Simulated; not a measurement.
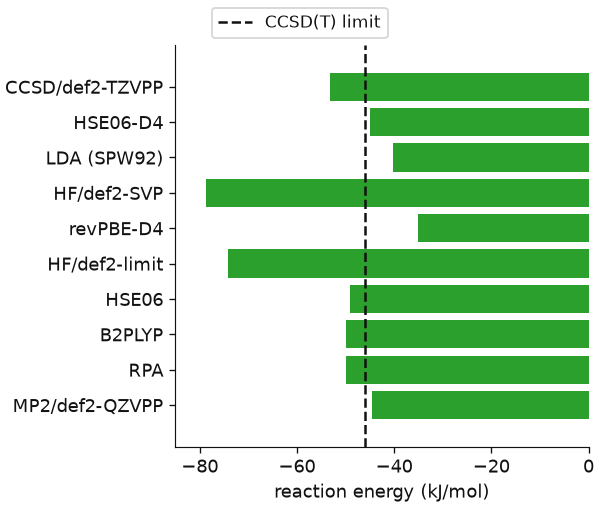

Electronic reaction energy of CH₄AlFOS ([OH][Al]([SH])[CH2]F) + H₂ ([H][H]) → AlH₃SO ([OH][AlH][SH]) + CH₃F (CF) (SMILES in brackets) at several levels (functionals in def2-TZVPP unless a basis is named), isolated molecules at PBE0-D4 triple-zeta geometries, minima by their frequencies, no zero-point or thermal terms. The line is frozen-core CCSD(T) at the basis limit (MP2 extrapolated from triple and quadruple zeta, plus CCSD(T) less MP2 in a smaller set). B2PLYP and RPA hold a correlation term that converges slowly with the basis, so part of the distance to the limit is basis error. No dispersion term is added to HSE06 and B2PLYP. The distance of CCSD/def2-TZVPP, HF/def2-SVP and MP2/def2-QZVPP to the limit includes basis error.

Q: What range do the values span, the line included?

A: From −78.8 kJ/mol (HF/def2-SVP) to −35.1 kJ/mol (revPBE-D4).

Q: Give the values.

A:
```csv
level,kJ/mol,less CCSD(T) limit
CCSD/def2-TZVPP,−53.2,−7.1
HSE06-D4,−44.9,1.1
LDA (SPW92),−40.2,5.9
HF/def2-SVP,−78.8,−32.7
revPBE-D4,−35.1,11.0
HF/def2-limit,−74.1,−28.0
HSE06,−49.0,−2.9
B2PLYP,−50.0,−3.9
RPA,−49.9,−3.8
MP2/def2-QZVPP,−44.5,1.6
CCSD(T) limit,−46.1,0.0
```

Caveats: one conformer of each flexible molecule.
